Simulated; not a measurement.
C4H12OSi: several calculations on one system

## 1. Relaxation

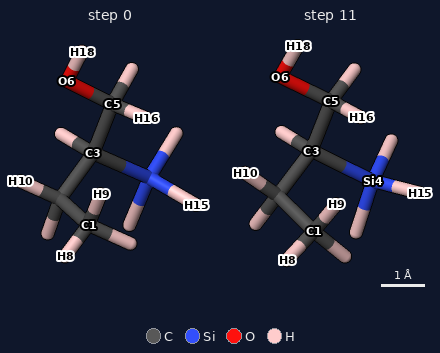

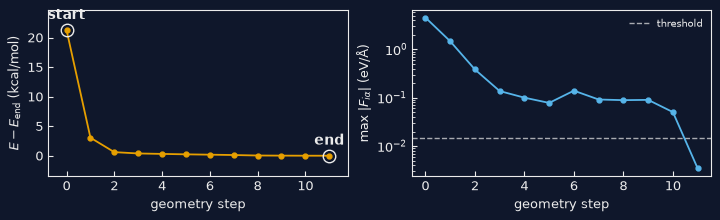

First and last geometry of a relaxation of C4H12OSi, with the history of the run. The picture is a stick view, seen from a free direction.

The run was meant to prepare an end point of a later path (torsion) calculation, from a guessed geometry; whether the relaxed structure still is that end point isn't judged here.

Computed with RKS r2SCAN/STO-3G. Settings: no spin polarisation; force threshold 0.015 eV/Å; at most 40 steps.

Question: Read the history and describe the run.

Answer: It converged. The largest move after the best rigid fit is that of an H atom, 0.52 Å. Largest moves by element: H 0.52 Å, C 0.25 Å, O 0.22 Å, Si 0.21 Å. Among the contacts that change: H–Si 1.549 → 1.445 Å, C–C 1.475 → 1.551 Å, C–O 1.397 → 1.469 Å, H–O 0.959 → 1.026 Å. Bond angles that change, for instance: Si–C–H 100.6° → 108.0°, C–O–H 106.6° → 100.8°, H–C–H 102.6° → 108.3°. After 11 geometry steps the energy has fallen by 21.3 kcal/mol. The largest force component goes from 4.6 to 0.0035 eV/Å.

```json
{"step": "0", "E − E(0), kcal/mol": "0.00", "largest force component, eV/Å": "4.5551"}
{"step": "1", "E − E(0), kcal/mol": "-18.21", "largest force component, eV/Å": "1.4759"}
{"step": "2", "E − E(0), kcal/mol": "-20.65", "largest force component, eV/Å": "0.3843"}
{"step": "3", "E − E(0), kcal/mol": "-20.88", "largest force component, eV/Å": "0.1374"}
{"step": "4", "E − E(0), kcal/mol": "-20.95", "largest force component, eV/Å": "0.1002"}
{"step": "5", "E − E(0), kcal/mol": "-21.02", "largest force component, eV/Å": "0.0781"}
{"step": "6", "E − E(0), kcal/mol": "-21.08", "largest force component, eV/Å": "0.1398"}
{"step": "7", "E − E(0), kcal/mol": "-21.14", "largest force component, eV/Å": "0.0918"}
{"step": "8", "E − E(0), kcal/mol": "-21.22", "largest force component, eV/Å": "0.0890"}
{"step": "9", "E − E(0), kcal/mol": "-21.25", "largest force component, eV/Å": "0.0902"}
{"step": "10", "E − E(0), kcal/mol": "-21.26", "largest force component, eV/Å": "0.0504"}
{"step": "11", "E − E(0), kcal/mol": "-21.26", "largest force component, eV/Å": "0.0035"}
```

Limits of the set-up: STO-3G is a minimal basis, so the numbers are rough.

## 2. Relaxation

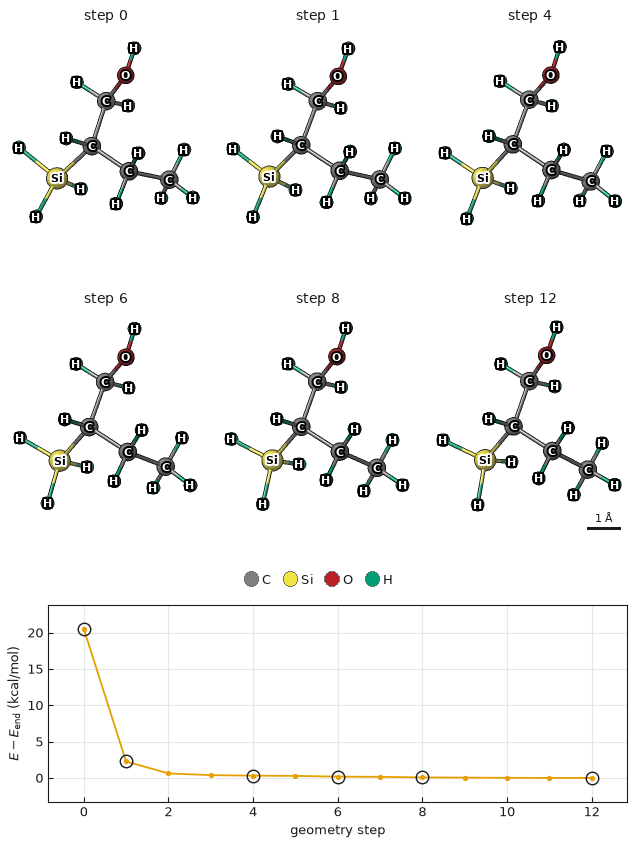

Frames of a relaxation of C$_{4}$H$_{12}$OSi, marked on the history of the run. The picture is a ball-and-stick view, seen at a tilt.

The run was meant to prepare an end point of a later path (torsion) calculation, from a guessed geometry; whether the relaxed structure still is that end point isn't judged here.

Theory: RKS r2SCAN/STO-3G. Set-up: no spin polarisation; force threshold 0.015 eV/Å; at most 40 steps.

Q: What happens along the run?

A: The atom that moves furthest after the best rigid fit is an H atom (0.58 Å). Largest moves by element: H 0.58 Å, C 0.30 Å, O 0.23 Å, Si 0.15 Å. Near-neighbour distances that change, for instance: H–Si 1.549 → 1.446 Å, C–C 1.475 → 1.551 Å, C–O 1.397 → 1.469 Å, H–O 0.959 → 1.026 Å. Among the angles between lasting bonds that change: Si–C–H 100.6° → 108.1°, C–O–H 106.6° → 100.9°, H–C–H 102.6° → 108.3°. The energy falls by 20.5 kcal/mol in 12 geometry steps. Largest force component: 4.6 eV/Å at the start, 0.012 eV/Å at the end. The run took 65 s on 1 thread of Intel(R) Xeon(R) Platinum 8488C (Sapphire Rapids) (shared host), peak memory 0.18 GiB. From step 0 to 1: an H atom moves most (0.15 Å), energy −18.3 kcal/mol. From step 1 to 4: an H atom moves most (0.15 Å), energy −1.96 kcal/mol. From step 4 to 6: an H atom moves most (0.16 Å), energy −0.13 kcal/mol. From step 6 to 8: an H atom moves most (0.12 Å), energy −0.11 kcal/mol. From step 8 to 12: an H atom moves most (0.16 Å), energy −0.07 kcal/mol.

| step | E − E(0), kcal/mol | largest force component, eV/Å |
| --- | --- | --- |
| 0 | 0.00 | 4.5739 |
| 1 | -18.28 | 0.9354 |
| 2 | -19.92 | 0.3736 |
| 3 | -20.16 | 0.1128 |
| 4 | -20.23 | 0.0535 |
| 5 | -20.26 | 0.1432 |
| 6 | -20.37 | 0.0883 |
| 7 | -20.39 | 0.2314 |
| 8 | -20.48 | 0.0862 |
| 9 | -20.50 | 0.0336 |
| 10 | -20.53 | 0.0475 |
| 11 | -20.54 | 0.0334 |
| 12 | -20.55 | 0.0121 |

Limits of the set-up: STO-3G is a minimal basis, so the numbers are rough.

## 3. Path

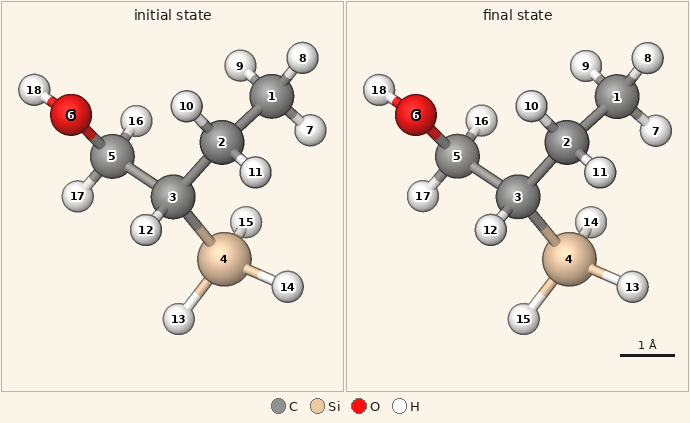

The two relaxed end points of a path for C4H12OSi. A ball-and-stick model, seen at a tilt.

Level of theory: RKS r2SCAN/STO-3G.

Input
```yaml
crystal:
  periodic: [false, false, false]
  atoms:
    - { symbol: C, position_ang: [-1.428421, -1.314186, -0.167548] }
    - { symbol: C, position_ang: [0.078331, -1.284166, 0.198205] }
    - { symbol: C, position_ang: [0.683217, 0.149386, 0.349824] }
    - { symbol: Si, position_ang: [-0.250776, 1.249252, 1.573194] }
    - { symbol: C, position_ang: [0.811786, 0.842789, -1.042349] }
    - { symbol: O, position_ang: [1.657281, -0.014323, -1.884085] }
    - { symbol: H, position_ang: [-2.037215, -0.857016, 0.625401] }
    - { symbol: H, position_ang: [-1.764227, -2.352327, -0.300016] }
    - { symbol: H, position_ang: [-1.617906, -0.771993, -1.103982] }
    - { symbol: H, position_ang: [0.648138, -1.810307, -0.586922] }
    - { symbol: H, position_ang: [0.226499, -1.8358, 1.142205] }
    - { symbol: H, position_ang: [1.712827, 0.018059, 0.725786] }
    - { symbol: H, position_ang: [0.572032, 2.386293, 1.920733] }
    - { symbol: H, position_ang: [-0.559126, 0.507376, 2.774924] }
    - { symbol: H, position_ang: [-1.480123, 1.73622, 0.989358] }
    - { symbol: H, position_ang: [-0.200068, 0.990943, -1.488046] }
    - { symbol: H, position_ang: [1.259287, 1.857714, -0.910437] }
    - { symbol: H, position_ang: [1.651066, 0.513386, -2.764349] }
basis:
  gaussian: { orbitals: STO-3G }
hamiltonian:
  xc: r2scan
neb:
  order_check: false
  images: 7
  f_tol: 0.05
  max_iterations: 33
  initial_path: idpp
  final_atoms:
    - { symbol: C, position_ang: [-1.33733706, -1.41797078, -0.03444116] }
    - { symbol: C, position_ang: [0.1809433, -1.26554474, 0.24337618] }
    - { symbol: C, position_ang: [0.68630342, 0.21245513, 0.30539651] }
    - { symbol: Si, position_ang: [-0.26280814, 1.29593949, 1.5317956] }
    - { symbol: C, position_ang: [0.69467444, 0.85084428, -1.11868064] }
    - { symbol: O, position_ang: [1.56318423, 0.02253367, -1.96594343] }
    - { symbol: H, position_ang: [-1.9343792, -0.97460081, 0.7756088] }
    - { symbol: H, position_ang: [-1.60199719, -2.48217338, -0.11056941] }
    - { symbol: H, position_ang: [-1.61733753, -0.92810758, -0.97742299] }
    - { symbol: H, position_ang: [0.74507491, -1.78309929, -0.5516658] }
    - { symbol: H, position_ang: [0.41942098, -1.76427946, 1.19831047] }
    - { symbol: H, position_ang: [1.74049968, 0.17074107, 0.63037817] }
    - { symbol: H, position_ang: [-0.45624564, 0.58701429, 2.7767213] }
    - { symbol: H, position_ang: [-1.55017724, 1.67305061, 0.99350438] }
    - { symbol: H, position_ang: [0.49313529, 2.50109603, 1.79070374] }
    - { symbol: H, position_ang: [-0.34559841, 0.90254923, -1.51829414] }
    - { symbol: H, position_ang: [1.06835712, 1.90142677, -1.05145207] }
    - { symbol: H, position_ang: [1.47688906, 0.50942546, -2.8654295] }
```

Command:
```bash
dft run input.yaml --threads 1 --pin off --max-ram 2048MiB --backend cpu --events-out ev --progress --plain --runs-dir out
```

Predict the minimum-energy path and its barrier.

The barrier is about 6.5 kJ/mol in both directions, with image 4 at the top; the ends have the same energy. The motion is a rotation about the C3–Si4 bond by about 120°. No bond forms or breaks between the ends. The band converged in 8 iterations. The largest component of the band force went from 1.4 to 0.037 eV/Å. The climbing image converged on the top of the path. Its vibrational analysis gives one imaginary mode (112i cm⁻¹), as a transition state must have.

Energies of the converged images:

| image | path (Å) | E (kJ/mol) |
| --- | --- | --- |
| 0 | 0.00 | 0.0 |
| 1 | 0.60 | 1.2 |
| 2 | 1.19 | 3.7 |
| 3 | 1.79 | 5.9 |
| 4 | 2.38 | 6.5 |
| 5 | 3.07 | 5.3 |
| 6 | 3.76 | 3.1 |
| 7 | 4.44 | 1.0 |
| 8 | 5.13 | 0.0 |

The geometry at the top of the path:

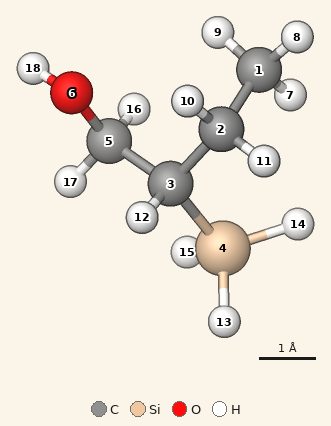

Limits of the set-up: STO-3G is a minimal basis, so the numbers are rough.

The run took 4.5 min on 1 thread of Intel(R) Xeon(R) Platinum 8488C (Sapphire Rapids), on a shared host, peak memory 0.17 GiB.
